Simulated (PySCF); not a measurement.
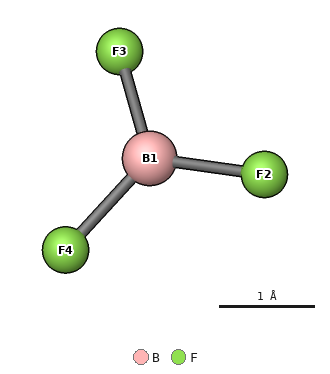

**Figure 1.** The input geometry (ball-and-stick view, seen at a tilt; atoms are numbered from 1 in the order of the input). Bond lengths as drawn: B–F 1.31 Å.

# Geometry relaxation, with input and output: BF3

BF3, computed with RKS PBE0-D4/def2-TZVP, density fitting (PySCF 2.14.0).

**The input**
```python
import json, numpy as np
from pyscf import gto, scf, dft, mp, cc
EV, BOHR = 27.211386245988, 0.529177210903
mol = gto.M(atom="""
B -0.273722 -0.898642 -0.158409
F 0.233667 -1.159962 1.022665
F 0.464301 -1.035050 -1.233712
F -1.525197 -0.521676 -0.266548
""", basis="def2-tzvp", charge=0, spin=0, max_memory=7225, verbose=0)
def mean_field(mol, dm=None):
    mf = dft.RKS(mol, xc="pbe0").density_fit()
    mf.conv_tol = 1e-9; mf.grids.level = 4
    mf.kernel(dm0=dm)
    if not mf.converged: mf = mf.newton().run(mf.mo_coeff, mf.mo_occ)
    assert mf.converged
    return mf
def d4(mol):
    from pyscf.dispersion.dftd4 import DFTD4Dispersion
    real = gto.M(atom=[(mol.atom_pure_symbol(i), mol.atom_coord(i)) for i in range(4)], unit='B', charge=mol.charge, spin=None, basis='def2-svp', verbose=0)
    r = DFTD4Dispersion(real, xc="pbe0", atm=True).get_dispersion(grad=True); return r["energy"], r["gradient"]
def energy_and_gradient(mol, dm=None):
    mf = mean_field(mol, dm); e, g = d4(mol)
    return mf, (mf.e_tot + e) * EV, (mf.nuc_grad_method().kernel()[:4] + g) * EV / BOHR
out = {}
# rational-function steps on a BFGS-updated Hessian; the first Hessian (eV/A^2) comes from GFN2-xTB
H = np.load("h0.npy"); x = mol.atom_coords(unit="A").ravel(); dm = old = None; trust = 0.2; steps = []
for it in range(90):
    mol.set_geom_(x.reshape(-1, 3), unit="A"); mf, e, g = energy_and_gradient(mol, dm); g = g.ravel(); dm = mf.make_rdm1()
    print(f"relax step {it + 1}: E = {e:.6f} eV, largest force component {abs(g).max():.4f} eV/A", flush=True); steps.append([e, x.reshape(-1, 3).tolist(), (-g).reshape(-1, 3).tolist()])
    if abs(g).max() < 0.008: out['converged'] = True; break
    if old is not None:
        s, z = x - old[0], g - old[1]
        if s @ z > 1e-8: H = H + np.outer(z, z) / (s @ z) - np.outer(H @ s, H @ s) / (s @ H @ s)
        trust = max(0.03, trust / 2) if e > old[2] + 1e-4 else min(0.35, trust * 1.3)
    w, V = np.linalg.eigh(H); w = np.maximum(abs(w), 0.08); f = V.T @ g; M = np.diag(np.append(w, 0.0)); M[-1, :-1] = M[:-1, -1] = f
    dx = V @ (-f / (w - np.linalg.eigvalsh(M)[0])); big = np.linalg.norm(dx.reshape(-1, 3), axis=1).max(); dx *= min(1, trust / big)
    old = (x, g, e); x = x + dx
out.update(energy=e, forces=steps[-1][2], positions=steps[-1][1], steps=steps)
out['s2'] = mf.spin_square()[0]; out['nelec'] = mol.nelec
print(f"Total energy {out['energy']:.6f} eV, <S^2> {out['s2']:.4f}")
json.dump(out, open("out.json", "w"), default=float)
```

Run on 4 threads of AMD EPYC, 23 GiB of memory available, shared host.

Command:
```bash
OMP_NUM_THREADS=4 python run.py
```

**Output**
```
relax step 1: E = -8827.125922 eV, largest force component 0.1115 eV/A
relax step 2: E = -8827.126193 eV, largest force component 0.0680 eV/A
relax step 3: E = -8827.126357 eV, largest force component 0.0014 eV/A
```

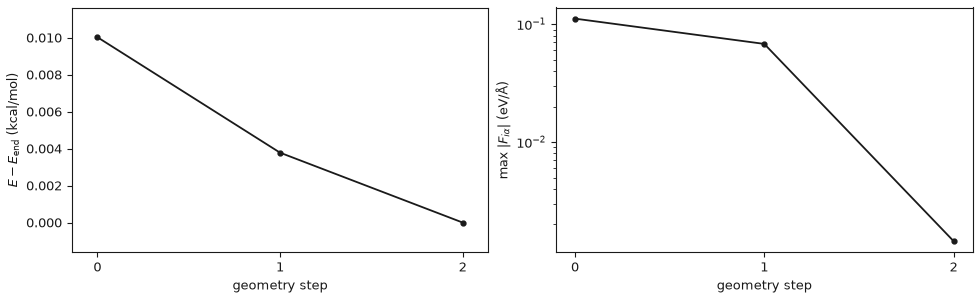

**Figure 2.** Progress of the relaxation, step by step (the first geometry is step 0 here and step 1 in the log). After 2 geometry steps the energy has fallen by 0.01 kcal/mol. Largest force component: 0.11 eV/Å at the start, 0.0014 eV/Å at the end. The atom that moves furthest after the best rigid fit is B1 (0.005 Å). Largest moves by element: B 0.005 Å, F 0.002 Å. (Atoms are counted from 1 in the order of the input.)

```
Total energy -8827.126357 eV, <S^2> 0.0000
```

**Trajectory as extended XYZ (Å, eV, eV/Å), 3 frames, from step=1 to step=3**
```
4
Properties=species:S:1:pos:R:3:forces:R:3 step=1 energy=-8827.12592
B    -0.2737   -0.8986   -0.1584   -0.0319  -0.1115  -0.0005
F     0.2337   -1.1600    1.0227   -0.0046   0.0447  -0.0235
F     0.4643   -1.0351   -1.2337    0.0086   0.0364   0.0110
F    -1.5252   -0.5217   -0.2665    0.0282   0.0306   0.0115
4
Properties=species:S:1:pos:R:3:forces:R:3 step=2 energy=-8827.12619
B    -0.2751   -0.9064   -0.1639    0.0221   0.0680   0.0111
F     0.2382   -1.1473    1.0184   -0.0059  -0.0228  -0.0043
F     0.4645   -1.0364   -1.2387   -0.0075  -0.0230  -0.0035
F    -1.5242   -0.5224   -0.2698   -0.0089  -0.0225  -0.0053
4
Properties=species:S:1:pos:R:3:forces:R:3 step=3 energy=-8827.12636
B    -0.2745   -0.9037   -0.1674    0.0011   0.0008   0.0006
F     0.2386   -1.1456    1.0146    0.0002  -0.0001  -0.0005
F     0.4634   -1.0393   -1.2428    0.0000  -0.0007  -0.0010
F    -1.5255   -0.5260   -0.2741   -0.0014  -0.0002  -0.0010
```

**Key numbers**

| quantity | value |
| --- | --- |
| outcome | converged |
| total energy | −8827.1264 eV |
| largest force (length of the vector) at the end | 0.002 eV/Å |
| wall time | 8.7 s (CPU time 28 s) |
| peak memory | 1.2 GiB |
